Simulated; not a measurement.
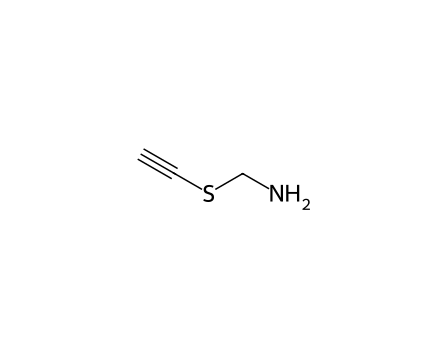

The picture comes from a calculation with the program.

Q: Give its SMILES.

A: C#CSCN

Q: What is the molecular formula?

A: C3H5NS.

Q: An optimisation with PBE-D4/def2-SVP gave a structure of which point group?

A: C1. Other conformers may differ.

Timing: the run behind this (10 atoms in its input) needed 12 s on 4 threads (processor not recorded). The program was a development build.
